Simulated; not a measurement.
# Calculations on WH₅O₄Cl₂F

## 1. Relaxation

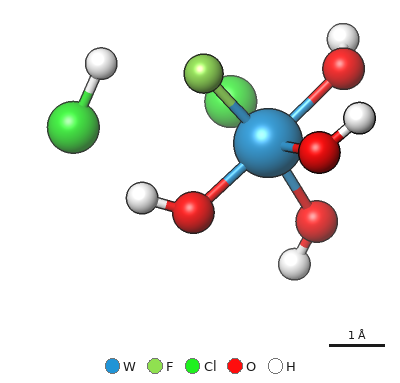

Starting structure of WH₅O₄Cl₂F. Style: ball-and-stick. Shown at a tilt.

The run was meant to prepare an end point of a later path (reaction) calculation, from a guessed geometry; whether the relaxed structure still is that end point isn't judged here.

Theory: RKS PBE/def2-SVP.

Input
```yaml
crystal:
  periodic: [false, false, false]
  atoms:
    - { symbol: W, position_ang: [-0.212039, 0.015574, -0.068092] }
    - { symbol: F, position_ang: [-0.122131, 0.492486, 1.750599] }
    - { symbol: Cl, position_ang: [2.127803, -0.438674, 0.026843] }
    - { symbol: O, position_ang: [-0.188525, 1.885468, -0.407955] }
    - { symbol: H, position_ang: [0.116068, 2.539772, 0.262946] }
    - { symbol: O, position_ang: [-2.089204, -0.186259, 0.018289] }
    - { symbol: H, position_ang: [-2.434025, -1.060746, 0.2931] }
    - { symbol: O, position_ang: [-0.32921, -1.876123, 0.385088] }
    - { symbol: H, position_ang: [0.494207, -2.380481, 0.526805] }
    - { symbol: O, position_ang: [-0.101309, -0.172361, -1.946196] }
    - { symbol: H, position_ang: [0.296751, 0.450474, -2.578111] }
    - { symbol: Cl, position_ang: [1.954652, 2.527983, 1.401843] }
    - { symbol: H, position_ang: [1.576961, 1.621289, 2.311543] }
basis:
  gaussian: { orbitals: def2-SVP }
hamiltonian:
  xc: pbe
relax:
  f_tol: 0.03
  max_steps: 50
```

Command:
```bash
dft run input.yaml --threads 4 --pin off --max-ram 5120MiB --backend cpu --events-out ev --progress --plain --runs-dir out
```

Question: Predict the outcome.

Answer: The energy falls by 0.532 eV in 11 geometry steps. The largest force component goes from 1.4 to 0.023 eV/Å. The atom that moves furthest after the best rigid fit is Cl12 (1.02 Å). By element the largest moves are Cl 1.02 Å, H 0.69 Å, O 0.43 Å, F 0.37 Å, W 0.19 Å. Some distances before and after: W1–F2 1.882 → 1.976 Å, W1–O8 1.949 → 1.915 Å, W1–O4 1.901 → 1.881 Å, W1–Cl3 2.385 → 2.397 Å. Among the angles between lasting bonds that change: Cl3–W1–O4 100.5° → 89.2°, O4–W1–O8 175.8° → 167.3°, W1–O6–H7 117.3° → 125.1°. The run took 43 s on 4 threads of Arm Neoverse V1, with other jobs on the host, peak memory 0.27 GiB.

The structure at the end:

```xyz
13

W    -0.1534   -0.0799   -0.2260
F     0.1900    0.3083    1.6809
Cl    2.1962   -0.5351   -0.3631
O     0.2172    1.7528   -0.4272
H     0.6971    2.3724    0.1856
O    -2.0054   -0.0413    0.1256
H    -2.4776   -0.6606    0.7162
O    -0.2261   -1.9271    0.2742
H     0.5798   -2.4168    0.5285
O    -0.3477   -0.2580   -2.0871
H     0.1086    0.2385   -2.7915
Cl    1.4088    2.9485    2.1532
H     0.9025    1.7165    2.2074
```

After the run, drawn alike:

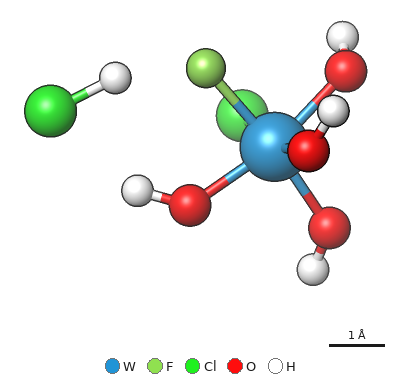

## 2. Relaxation

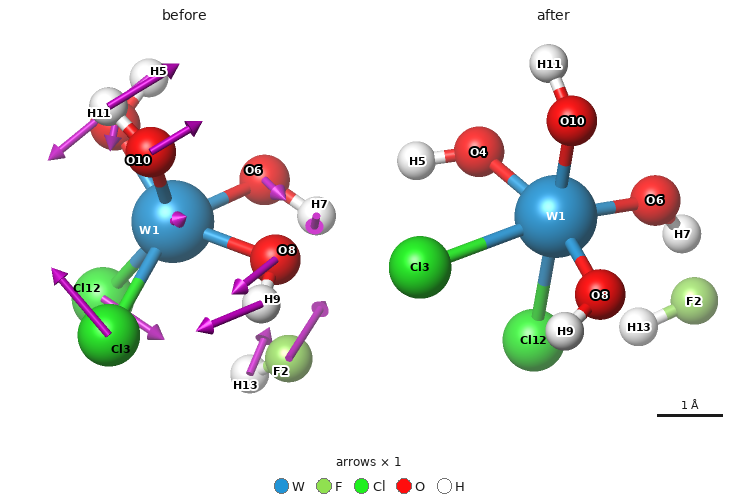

The structure of WH5O4Cl2F before (left) and after (right) a relaxation, at one scale. The purple arrows give the displacements, at their true length.

A ball-and-stick model, seen from a free direction.

The run was meant to prepare an end point of a later path (reaction) calculation, from a guessed geometry; whether the relaxed structure still is that end point isn't judged here.

Method: RKS PBE/def2-SVP.

The input:
```yaml
crystal:
  periodic: [false, false, false]
  atoms:
    - { symbol: W, position_ang: [0.307985, 0.389605, -0.216481] }
    - { symbol: F, position_ang: [0.035356, -0.4078, 2.725924] }
    - { symbol: Cl, position_ang: [2.475544, -0.614442, -0.180567] }
    - { symbol: O, position_ang: [-0.208362, 2.038124, -1.074629] }
    - { symbol: H, position_ang: [-1.152735, 2.276517, -1.140887] }
    - { symbol: O, position_ang: [-1.417309, 0.640946, 0.580203] }
    - { symbol: H, position_ang: [-1.617422, -0.094526, 1.204819] }
    - { symbol: O, position_ang: [-0.232964, -1.404588, 0.239287] }
    - { symbol: H, position_ang: [0.533193, -2.015693, 0.214478] }
    - { symbol: O, position_ang: [0.263344, -0.203602, -2.043593] }
    - { symbol: H, position_ang: [0.240176, 0.554143, -2.664863] }
    - { symbol: Cl, position_ang: [1.405533, 1.909835, 1.267528] }
    - { symbol: H, position_ang: [0.457663, 0.349882, 3.065481] }
basis:
  gaussian: { orbitals: def2-SVP }
hamiltonian:
  xc: pbe
relax:
  f_tol: 0.03
  max_steps: 50
output:
  orbitals: {}
```

Launched with:
```bash
dft run input.yaml --threads 4 --pin off --max-ram 5120MiB --backend cpu --events-out ev --progress --plain --runs-dir out
```

**What changed between the two?**

H5 moves most after the best rigid fit: 2.06 Å. By element the largest moves are H 2.06 Å, F 1.67 Å, Cl 1.38 Å, O 1.06 Å, W 0.35 Å. Among the contacts that change: W1–F2 3.061 → 3.790 Å, Cl12–H13 2.562 → 1.905 Å, W1–Cl12 2.391 → 2.522 Å, W1–O6 1.917 → 1.842 Å. Bond angles that change, for instance: Cl3–W1–O4 127.5° → 81.2°, O8–W1–Cl12 125.0° → 89.4°, O10–W1–Cl12 142.8° → 178.0°. Over 26 accepted moves (30 points after the start) the energy falls by 101.4 kJ/mol. The largest force component goes from 0.5 to 0.02 eV/Å. The line search rejected the trial steps at points 2, 18, 23, 29 of the run, counted from 0.

Limits of the set-up: the start holds two separate molecules, 2.3 Å apart at their closest, whose relative position is a soft coordinate and is computed without a dispersion correction.

## 3. Path

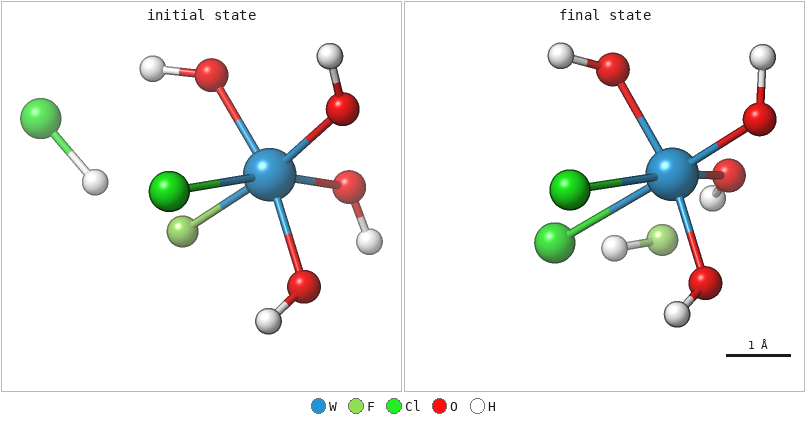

The two relaxed end points of a path for WH$_{5}$O$_{4}$Cl$_{2}$F. Style: ball-and-stick. Shown at a tilt.

Method: RKS PBE/def2-SVP.

Set-up: 7 movable images; climbing image; force threshold 0.05 eV/Å; iteration limit 60.

Start:
```xyz
13

W    -0.1566   -0.0789   -0.2249
F     0.1944    0.3100    1.6805
Cl    2.1897   -0.5492   -0.3676
O     0.2250    1.7511   -0.4298
H     0.7104    2.3686    0.1807
O    -2.0073   -0.0282    0.1317
H    -2.4819   -0.6435    0.7245
O    -0.2395   -1.9249    0.2785
H     0.5639   -2.4193    0.5314
O    -0.3570   -0.2587   -2.0851
H     0.1005    0.2338   -2.7915
Cl    1.4311    2.9432    2.1455
H     0.9172    1.7145    2.2029
```

End:
```xyz
13

W     0.2087    0.0375   -0.3081
F    -1.6287    1.0687    2.8424
Cl    2.5796   -0.1471   -0.8022
O     0.5090    1.7951   -0.9556
H     1.4019    2.1399   -1.1556
O    -1.4370    0.3117    0.4716
H    -1.7159    0.6152    1.4089
O     0.4765   -1.7370    0.2558
H     1.3423   -2.1926    0.2536
O    -0.4468   -0.5093   -1.9966
H    -0.6067    0.1196   -2.7278
Cl    1.0520    0.8466    1.9268
H    -0.6449    1.0703    2.7633
```

What barrier does the band find between them, and by what path?

Answer. The highest point, image 3, lies 98.3 kJ/mol above the start and 89.5 kJ/mol above the end; the end is at +8.8 kJ/mol relative to the start. Breaking: Cl12–H13 (1.33 → 1.54 at the top → 1.91 Å), W1–F2 (1.98 → 2.18 at the top → 3.79 Å). Forming: F2–H13 (1.66 → 1.17 at the top → 0.99 Å), W1–Cl12 (4.16 → 2.80 at the top → 2.52 Å). The band converged in 48 iterations, with a climbing image at the top. At the top, the vibrational analysis gives one imaginary mode (165i cm⁻¹), as a transition state must have.

Energies of the converged images:

```csv
image,path (Å),E (kJ/mol)
0,0.00,0.0
1,2.99,10.4
2,5.98,21.1
3,8.97,98.3
4,10.13,93.1
5,11.30,60.0
6,12.47,38.8
7,13.63,18.4
8,14.80,8.8
```

The geometry at the top of the path:

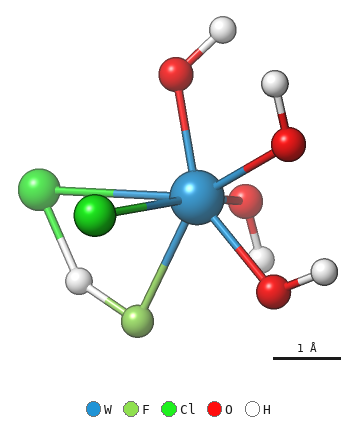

The run took 18 min on 4 threads of Arm Neoverse V1 (shared host), peak memory 0.3 GiB.
